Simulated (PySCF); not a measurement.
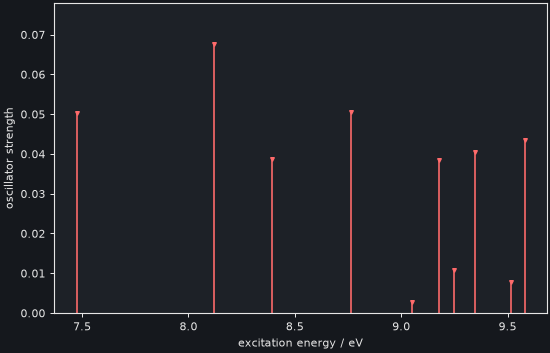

Vertical TDDFT excitations, ωB97X-D/def2-SVPD, PySCF 2.14.0, at a PBE0-D3(BJ)/def2-SVP geometry (no frequency check), gas phase. Only the first 10 singlet excitations are included.

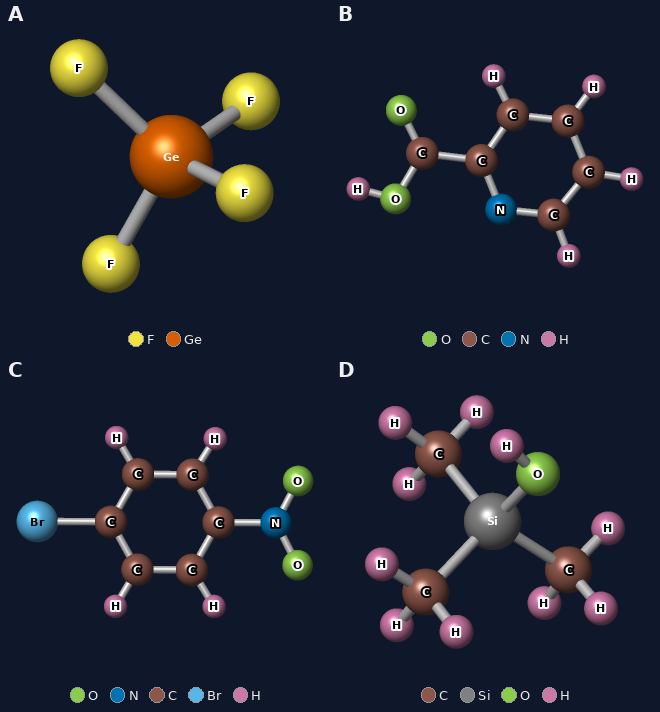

> Which molecule gives this spectrum? The candidates are drawn in the second picture.

Structure D, C₃H₁₀OSi, SMILES C[Si](C)(C)O. Its lowest singlet lies at 7.47 eV (f = 0.050) and the brightest of those computed is S2 at 8.12 eV (153 nm), f = 0.068, mainly HOMO−1 → LUMO (89 %).

Known limits of this run: core orbitals are frozen in the response.

Run times: 4 timed runs behind this (TDDFT wB97X-D/def2-SVPD) took 33 s to 3.5 min of wall time each, on one thread of Intel Xeon 6975P-C or Intel Xeon Platinum 8559C (where recorded). Some shared hosts.
